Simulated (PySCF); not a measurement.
**Geometry relaxation of C2H9NOSi**

The run: geometry relaxation of C2H9NOSi, SMILES COC[SiH2]N. Method and program: PBE0-D3(BJ)/def2-SVP geometry optimisation, gas phase (PySCF 2.14.0).

It belongs to a series of runs on one base structure; here: H on Si replaced by CH2OCH3.

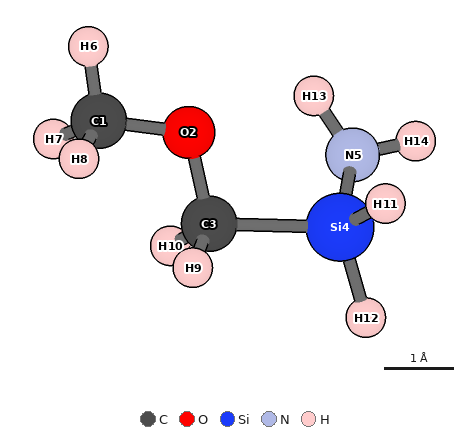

*The input geometry (ball-and-stick view, seen at a tilt; atoms are numbered from 1 in the order of the input).*

Bond lengths as drawn: C–H 1.07 to 1.12 Å, C–O 1.37 to 1.41 Å, C–Si 1.96 Å, H–N 1.00 to 1.04 Å, H–Si 1.45 to 1.48 Å and N–Si 1.70 Å.

**Input**
```
{"job": {"xc": "PBE0", "basis": "def2-SVP", "d3": "d3bj", "grid": 1, "shake": 0.01, "kind": "geom"}, "charge": 0, "multiplicity": 1}
C     -2.235640     0.449310     0.107410
O     -0.884400     0.414460     0.350610
C     -0.267720    -0.708190    -0.239000
Si     1.618710    -0.614790     0.272340
N      2.144420     0.863550    -0.388020
H     -2.634580     1.384400     0.577420
H     -2.454470     0.514960    -0.974160
H     -2.756980    -0.393630     0.517260
H     -0.721090    -1.624630     0.148660
H     -0.382690    -0.688280    -1.310280
H      1.647620    -0.771450     1.745630
H      2.354130    -1.681740    -0.373430
H      1.491120     1.668760    -0.350280
H      3.074430     1.172190    -0.186520
```

The first line tells a small driver script what to run in PySCF; the rest is the geometry in Å.

Hardware: 1 CPU thread, shared host.

Command:
```bash
OMP_NUM_THREADS=1 python <driver script> task.json out
```

**The program's output**
```
step   0  E = -500.48276513  max force = 0.038724
step   1  E = -500.48881135  max force = 0.005210
step   2  E = -500.48931192  max force = 0.002167
step   3  E = -500.48941444  max force = 0.001590
step   4  E = -500.48944096  max force = 0.000948
step   5  E = -500.48945483  max force = 0.000354
optimisation converged
```

**Trajectory as extended XYZ (Å, eV, eV/Å), 6 frames, from step=0 to step=5**
```
14
Properties=species:S:1:pos:R:3:forces:R:3 step=0 energy=-13618.82972
C    -2.2356    0.4493    0.1074   -0.2648   1.9461  -0.2158
O    -0.8844    0.4145    0.3506    0.7501  -0.1631   0.0153
C    -0.2677   -0.7082   -0.2390    1.2662   0.4622   1.4339
Si    1.6187   -0.6148    0.2723   -1.9913   0.0475  -0.2333
N     2.1444    0.8636   -0.3880   -0.7230   1.3392  -0.2720
H    -2.6346    1.3844    0.5774    0.1032  -0.5478  -0.2076
H    -2.4545    0.5150   -0.9742   -0.0971  -0.0965  -0.1399
H    -2.7570   -0.3936    0.5173   -0.6000  -1.0154   0.4607
H    -0.7211   -1.6246    0.1487   -0.1876  -0.5383   0.0414
H    -0.3827   -0.6883   -1.3103   -0.0840  -0.0723  -1.0817
H     1.6476   -0.7714    1.7456    0.1372  -0.0688   0.3342
H     2.3541   -1.6817   -0.3734    0.5166  -0.7896  -0.2319
H     1.4911    1.6688   -0.3503    0.5170  -0.8043   0.0580
H     3.0744    1.1722   -0.1865    0.6574   0.3010   0.0385
14
Properties=species:S:1:pos:R:3:forces:R:3 step=1 energy=-13618.99424
C    -2.2357    0.4814    0.1284    0.0100  -0.2679   0.1008
O    -0.8626    0.4008    0.3679   -0.0942   0.0963   0.0532
C    -0.2574   -0.7280   -0.2047    0.2029   0.0199  -0.2150
Si    1.6093   -0.6148    0.1704   -0.2397  -0.0901   0.0525
N     2.0869    0.9471   -0.4200   -0.1001  -0.0290   0.1099
H    -2.6153    1.3984    0.5964    0.0006   0.0605   0.0419
H    -2.4640    0.5151   -0.9542    0.0049   0.0106  -0.0464
H    -2.7801   -0.3903    0.5614    0.0974   0.1738  -0.0781
H    -0.7013   -1.6686    0.1871    0.0526   0.0070  -0.0257
H    -0.4078   -0.7341   -1.3116    0.0287  -0.0656   0.1783
H     1.8041   -0.8210    1.6437   -0.0018  -0.0368   0.0421
H     2.3423   -1.7205   -0.5212    0.0069   0.0700  -0.0690
H     1.4350    1.6538   -0.0814    0.0435   0.0794  -0.1338
H     3.0387    1.2668   -0.2675   -0.0116  -0.0281  -0.0108
14
Properties=species:S:1:pos:R:3:forces:R:3 step=2 energy=-13619.00786
C    -2.2234    0.4827    0.1320   -0.0087  -0.0221   0.0182
O    -0.8542    0.3912    0.3761   -0.0188  -0.0020  -0.0036
C    -0.2494   -0.7348   -0.2071    0.0123  -0.0204  -0.0642
Si    1.5950   -0.6188    0.1840    0.0299   0.0320   0.0475
N     2.0659    0.9433   -0.4122   -0.0387  -0.0207   0.1115
H    -2.5943    1.3986    0.6140   -0.0074  -0.0022  -0.0058
H    -2.4452    0.5362   -0.9526   -0.0044   0.0090   0.0007
H    -2.7752   -0.3846    0.5487    0.0152   0.0261  -0.0115
H    -0.6868   -1.6811    0.1753   -0.0152   0.0060   0.0059
H    -0.3904   -0.7409   -1.3100   -0.0205  -0.0039   0.0373
H     1.7790   -0.8374    1.6597    0.0089  -0.0136  -0.0108
H     2.3443   -1.7042   -0.5201    0.0175   0.0244  -0.0339
H     1.4100    1.6692   -0.1275    0.0347  -0.0034  -0.0769
H     3.0168    1.2667   -0.2655   -0.0049  -0.0090  -0.0144
14
Properties=species:S:1:pos:R:3:forces:R:3 step=3 energy=-13619.01066
C    -2.2259    0.4808    0.1319    0.0140   0.0283  -0.0139
O    -0.8578    0.3855    0.3794    0.0084   0.0069  -0.0032
C    -0.2491   -0.7376   -0.2072   -0.0202  -0.0125   0.0182
Si    1.5942   -0.6185    0.1932    0.0326   0.0523  -0.0164
N     2.0678    0.9420   -0.4014   -0.0041  -0.0225   0.0818
H    -2.5974    1.3938    0.6198    0.0011  -0.0087  -0.0060
H    -2.4450    0.5448   -0.9528   -0.0017   0.0013   0.0042
H    -2.7799   -0.3867    0.5396   -0.0162  -0.0280   0.0097
H    -0.6873   -1.6850    0.1713   -0.0081  -0.0013   0.0109
H    -0.3910   -0.7410   -1.3080   -0.0062   0.0019  -0.0248
H     1.7767   -0.8478    1.6673    0.0011  -0.0065  -0.0129
H     2.3553   -1.6889   -0.5218    0.0024  -0.0039  -0.0058
H     1.4119    1.6800   -0.1560    0.0020  -0.0036  -0.0279
H     3.0195    1.2647   -0.2606   -0.0052  -0.0038  -0.0139
14
Properties=species:S:1:pos:R:3:forces:R:3 step=4 energy=-13619.01138
C    -2.2265    0.4787    0.1298    0.0028   0.0194  -0.0058
O    -0.8589    0.3850    0.3795    0.0043   0.0014  -0.0076
C    -0.2494   -0.7381   -0.2065   -0.0059  -0.0048   0.0173
Si    1.5947   -0.6171    0.1960    0.0127   0.0307  -0.0336
N     2.0693    0.9440   -0.3904    0.0084  -0.0094   0.0488
H    -2.6002    1.3904    0.6179   -0.0018  -0.0027   0.0002
H    -2.4443    0.5443   -0.9551    0.0007  -0.0023   0.0012
H    -2.7803   -0.3906    0.5355   -0.0081  -0.0153   0.0036
H    -0.6882   -1.6854    0.1726    0.0001   0.0039   0.0063
H    -0.3924   -0.7415   -1.3075    0.0010  -0.0023  -0.0165
H     1.7761   -0.8554    1.6681    0.0016  -0.0062  -0.0004
H     2.3591   -1.6816   -0.5252   -0.0034  -0.0068   0.0036
H     1.4121    1.6865   -0.1653   -0.0083  -0.0056  -0.0063
H     3.0213    1.2670   -0.2548   -0.0041   0.0001  -0.0108
14
Properties=species:S:1:pos:R:3:forces:R:3 step=5 energy=-13619.01175
C    -2.2270    0.4770    0.1263   -0.0031  -0.0027  -0.0005
O    -0.8592    0.3860    0.3766    0.0015   0.0006  -0.0064
C    -0.2487   -0.7383   -0.2065   -0.0010   0.0094   0.0024
Si    1.5960   -0.6160    0.1968   -0.0049   0.0050  -0.0182
N     2.0695    0.9478   -0.3777    0.0147   0.0020   0.0151
H    -2.6033    1.3886    0.6126    0.0016  -0.0008   0.0024
H    -2.4445    0.5403   -0.9588    0.0005  -0.0013  -0.0010
H    -2.7796   -0.3934    0.5330    0.0003   0.0009  -0.0020
H    -0.6872   -1.6847    0.1752    0.0029   0.0036   0.0028
H    -0.3920   -0.7439   -1.3079    0.0035  -0.0059  -0.0013
H     1.7769   -0.8639    1.6672    0.0023  -0.0061   0.0035
H     2.3613   -1.6769   -0.5294   -0.0043  -0.0026   0.0034
H     1.4089    1.6904   -0.1649   -0.0111  -0.0050   0.0052
H     3.0211    1.2732   -0.2477   -0.0029   0.0030  -0.0054
```

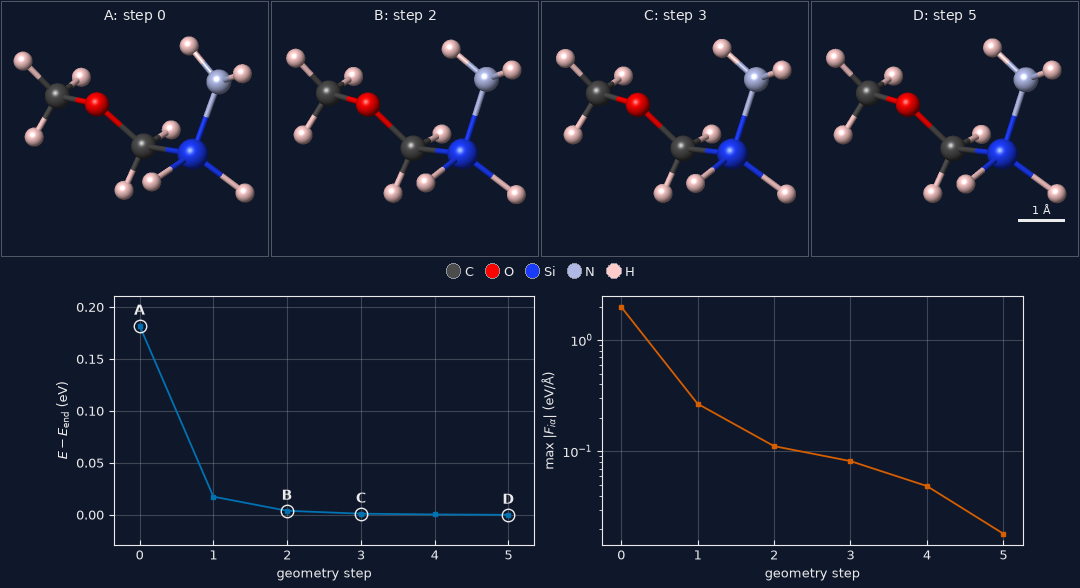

*Frames of the relaxation (ball-and-stick view, seen at a tilt) above the curves, on which the letters mark them (steps are counted from 0).*

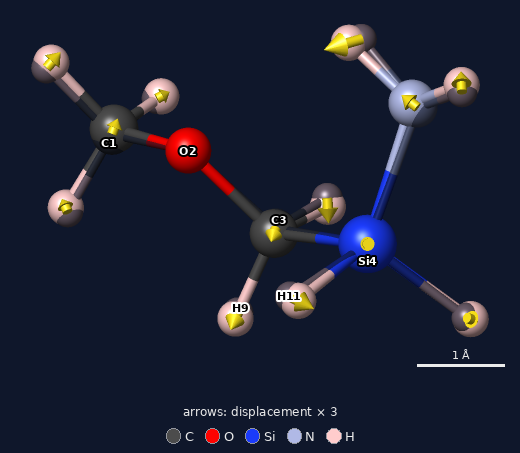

*Start (faint) and end (solid) with the displacements as yellow arrows, magnified 3 times (ball-and-stick view, seen at a tilt). The two geometries are laid on each other by the best rigid fit.*

The largest move after the best rigid fit is that of H13, 0.16 Å. Largest moves by element: H 0.16 Å, N 0.08 Å, C 0.07 Å, Si 0.04 Å, O 0.02 Å. Among the contacts that change: C3–Si4 1.957 → 1.892 Å, Si4–H12 1.448 → 1.496 Å, C1–H8 1.073 → 1.108 Å, C3–H10 1.078 → 1.111 Å. Among the angles that change: H11–Si4–H12 110.8° → 107.2°, Si4–N5–H13 117.7° → 114.4°, C3–Si4–H11 105.9° → 108.4°. After 5 geometry steps the energy has fallen by 0.182 eV. Largest force component: 2 eV/Å at the start, 0.018 eV/Å at the end. (Atoms are counted from 1 in the order of the input.)

**Summary**

- outcome: converged
- total energy: −500.489455 hartree
- dipole moment: 0.89 D
- point group: C1
- wall time: 28 s
- peak memory: 0.51 GiB

Hardware: one thread of Arm Neoverse V2. The machine was shared with other jobs.
